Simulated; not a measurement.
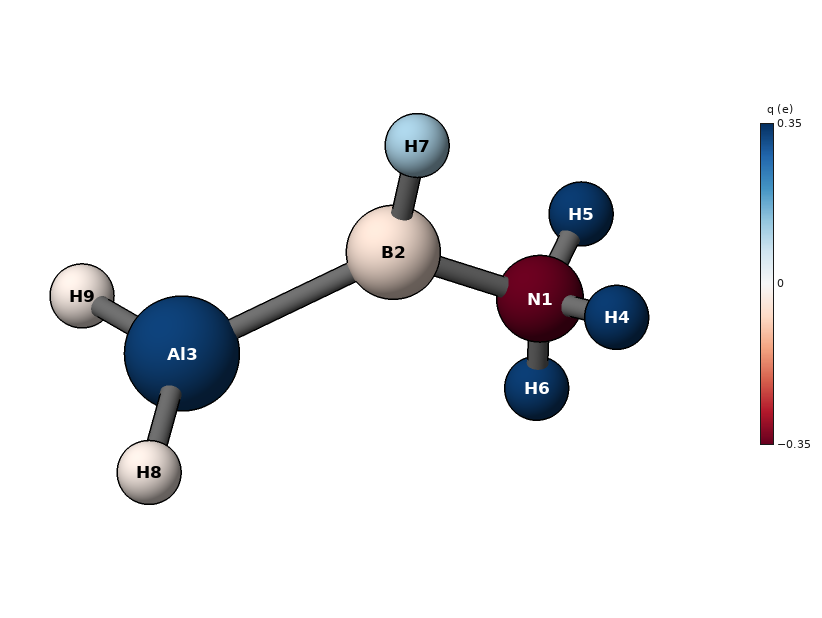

Atoms are coloured by their Mulliken charges. The species has charge +1 and is a spin singlet. The geometry was computed by an optimisation with PBE0-D4/def2-TZVP. No frequency run is at hand to confirm it as a minimum. Method: RKS PBE0-D4/def2-TZVP.

> Which atom carries the highest charge (most positive or least negative)?

H4, H5 (0.34 e).

> And the lowest?

N1 (−0.34 e).

List the Mulliken charges.

```tsv
atom	value (e)
N1	−0.34
B2	−0.05
Al3	0.33
H4	0.34
H5	0.34
H6	0.33
H7	0.11
H8	−0.03
H9	−0.03
```

Mulliken values depend strongly on the basis set and can even reverse the polarity of a bond.

The PBE0-D4/def2-TZVP relaxation behind this (9 atoms in its input) needed 75 s (wall time) on 2 threads of Arm Neoverse V1. The host was shared with other jobs. The program was a development build.
